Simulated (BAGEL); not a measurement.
# CH2F2 (SMILES FCF) at 3 levels

Aim: a comparison of 3 runs (HF/STO-3G, HF/6-31G*, FCI/STO-3G) of CH2F2. 

Program for the calculation: BAGEL 1.2.2.

16 further runs of the same task are left out: 16 set aside as unsound or not needed.

## (1) The system as given

CH2F2: 5 atoms, total charge 0, spin state singlet. As SMILES, `FCF`. The C2–H5 distance was set to 2.406 Å, away from the relaxed value. At this shape a bond of the SMILES string is far longer than usual.

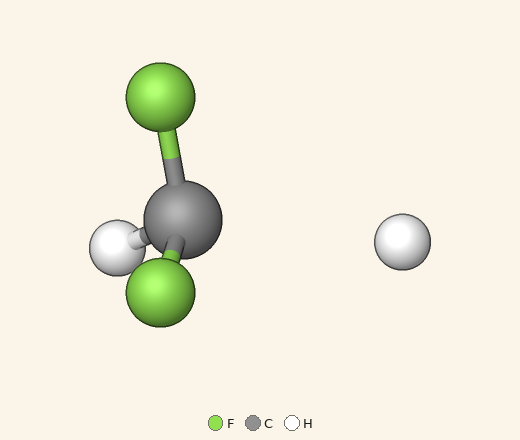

The structure, seen from a chosen angle (fluorine green, carbon grey, hydrogen white).

## (2) A single-point energy at HF/STO-3G (density fitting with qzvpp-jkfit) (run 1)

The input, input.json:

```json
{ "bagel" : [

{
  "title" : "molecule",
  "basis" : "sto-3g",
  "df_basis" : "qzvpp-jkfit",
  "angstrom" : true,
  "geometry" : [
    { "atom" : "F", "xyz" : [   -1.259544,   -0.866143,    1.452876 ] },
    { "atom" : "C", "xyz" : [   -0.176144,   -1.074243,    0.672276 ] },
    { "atom" : "F", "xyz" : [    0.904256,   -1.236543,    1.467776 ] },
    { "atom" : "H", "xyz" : [   -0.328944,   -1.990243,    0.095076 ] },
    { "atom" : "H", "xyz" : [    0.165300,    0.864200,   -0.711100 ] }
  ]
},
{
  "title" : "hf"
},
{
  "title" : "print",
  "file" : "orbitals.molden",
  "orbitals" : true
}

]}
```

Started as:

```
$ BAGEL_NUM_THREADS=1 BAGEL input.json > input.out
```

What it wrote:

```text
* using 1 threads per process

  ===============================================================
  ===============================================================

  *** Geometry ***

  { "atom" : "F", "xyz" : [     -2.380193,     -1.636773,      2.745538 ] },
  { "atom" : "C", "xyz" : [     -0.332864,     -2.030025,      1.270418 ] },
  { "atom" : "F", "xyz" : [      1.708796,     -2.336728,      2.773695 ] },
  { "atom" : "H", "xyz" : [     -0.621614,     -3.761014,      0.179668 ] },
  { "atom" : "H", "xyz" : [      0.312372,      1.633101,     -1.343784 ] },

  Number of auxiliary basis functions:      265

  Since a DF basis is specified, we compute 2- and 3-index integrals:
    o Being stored without compression. Storage requirement is 0.001 GB

  Number of basis functions:       17
  Number of electrons      :       26

    * METHOD: MOLECULE                             0.05

  *** RHF ***

  === Nuclear Repulsion ===
    74.0490949383

      * DIIS with orbital gradients will be used.

  === RHF iteration (sto-3g) ===
      0       -234.07620217          0.04903067           0.00
      1       -234.19049456          0.03524058           0.00
      2       -234.33001625          0.00372586           0.00
[... 9 lines of this table left out ...]
     12       -234.33219894          0.00000000           0.00
    * SCF iteration converged.

    * Permanent dipole moment:
           (    0.057976,     0.344965,     0.159631) a.u.

    * METHOD: HF                                   0.06

    * METHOD: PRINT                                0.00

  ===============================================================
```

Wall time 0.36 s (1 thread of Intel Xeon Platinum 8488C (Sapphire Rapids), shared host).

## (3) The energy at HF/6-31G(d) (density fitting with qzvpp-jkfit, spherical functions) (run 2)

The input, input.json:

```json
{ "bagel" : [

{
  "title" : "molecule",
  "basis" : "6-31gs.json",
  "df_basis" : "qzvpp-jkfit",
  "angstrom" : true,
  "geometry" : [
    { "atom" : "F", "xyz" : [      -1.259544,      -0.866143,       1.452876 ] },
    { "atom" : "C", "xyz" : [      -0.176144,      -1.074243,       0.672276 ] },
    { "atom" : "F", "xyz" : [       0.904256,      -1.236543,       1.467776 ] },
    { "atom" : "H", "xyz" : [      -0.328944,      -1.990243,       0.095076 ] },
    { "atom" : "H", "xyz" : [       0.165300,       0.864200,      -0.711100 ] }
  ]
},

{
  "title" : "hf"
},

{
  "title" : "print",
  "file" : "orbitals.molden",
  "orbitals" : true
}

]}
```

The basis set 6-31G* is read from a file made from the Basis Set Exchange's data (not shown).

Started as:

```
$ BAGEL_NUM_THREADS=1 BAGEL input.json > input.out
```

What it wrote:

```text
* using 1 threads per process

  ===============================================================
  ===============================================================

  *** Geometry ***

  { "atom" : "F", "xyz" : [     -2.380193,     -1.636773,      2.745538 ] },
  { "atom" : "C", "xyz" : [     -0.332864,     -2.030025,      1.270418 ] },
  { "atom" : "F", "xyz" : [      1.708796,     -2.336728,      2.773695 ] },
  { "atom" : "H", "xyz" : [     -0.621614,     -3.761014,      0.179668 ] },
  { "atom" : "H", "xyz" : [      0.312372,      1.633101,     -1.343784 ] },

  Number of auxiliary basis functions:      265

  Since a DF basis is specified, we compute 2- and 3-index integrals:
    o Being stored without compression. Storage requirement is 0.004 GB

  Number of basis functions:       46
  Number of electrons      :       26

    * METHOD: MOLECULE                             0.05

  *** RHF ***

  === Nuclear Repulsion ===
    74.0490949383

      * DIIS with orbital gradients will be used.

  === RHF iteration (6-31gs.json) ===
      0       -237.50983089          0.03327817           0.01
      1       -237.60452642          0.02322974           0.01
      2       -237.67296638          0.00240281           0.01
[... 10 lines of this table left out ...]
     13       -237.67476620          0.00000001           0.01
    * SCF iteration converged.

    * Permanent dipole moment:
           (    0.107322,     0.639905,     0.327309) a.u.

    * METHOD: HF                                   0.18

    * METHOD: PRINT                                0.00

  ===============================================================
```

It took 0.48 s on 1 thread of Intel Xeon Platinum 8488C (Sapphire Rapids), shared host.

## (4) A single-point energy at FCI/STO-3G (density fitting with qzvpp-jkfit) (run 3)

The input, calc.json:

```json
{ "bagel": [

{
  "title": "molecule",
  "basis": "sto-3g",
  "df_basis": "qzvpp-jkfit",
  "angstrom": true,
  "geometry": [
    { "atom": "F", "xyz": [      -1.259544,      -0.866143,       1.452876 ] },
    { "atom": "C", "xyz": [      -0.176144,      -1.074243,       0.672276 ] },
    { "atom": "F", "xyz": [       0.904256,      -1.236543,       1.467776 ] },
    { "atom": "H", "xyz": [      -0.328944,      -1.990243,       0.095076 ] },
    { "atom": "H", "xyz": [       0.165300,       0.864200,      -0.711100 ] }
  ]
},

{ "title": "hf" },

{ "title": "fci", "nstate": 1, "ncore": 3 }

]}
```

Started as:

```
$ BAGEL_NUM_THREADS=1 BAGEL calc.json > calc.out
```

What it wrote:

```text
* using 1 threads per process

  ===============================================================
  ===============================================================

  *** Geometry ***

[... 29 lines left out ...]
    * SCF iteration converged.
[... 1 line left out ...]
    * Permanent dipole moment:
[... 39 lines left out ...]
     * ci vector, state   0, <S^2> = -0.0000
       2222222222....    -0.8194021203
       222222222.2...     0.5082284476

    * METHOD: FCI                                 72.31

  ===============================================================
```

It took 73 s on 1 thread of Intel Xeon Platinum 8488C (Sapphire Rapids), shared host; peak memory 2 GiB.

## (5) Overview of the runs

| run | level | number of roots | frozen core orbitals | energy (Eh) | dipole moment (D) | HOMO energy (eV) | LUMO energy (eV) | wall time |
| --- | --- | --- | --- | --- | --- | --- | --- | --- |
| 1 | HF/STO-3G (density fitting with qzvpp-jkfit) | – | – | -234.332199 | 0.98 | -6.21 | 2.88 | 0.36 s |
| 2 | HF/6-31G* (density fitting with qzvpp-jkfit, spherical functions) | – | – | -237.674766 | 1.85 | -9.60 | -0.05 | 0.48 s |
| 3 | FCI/STO-3G (density fitting with qzvpp-jkfit) | 1 | 3 | -234.581278 | – | – | – | 73 s |

## (6) What came out

```
           quantity          value
run 3: total energy  -234.58128 Eh
```

**Reading.** Against full CI in this basis: HF +249.1 mEh. In runs 1, 3 the basis is minimal, so the values are rough. In runs 1, 2 a closed-shell determinant meets a far-stretched bond, which it describes badly. All runs together took 73 s, the longest 73 s.
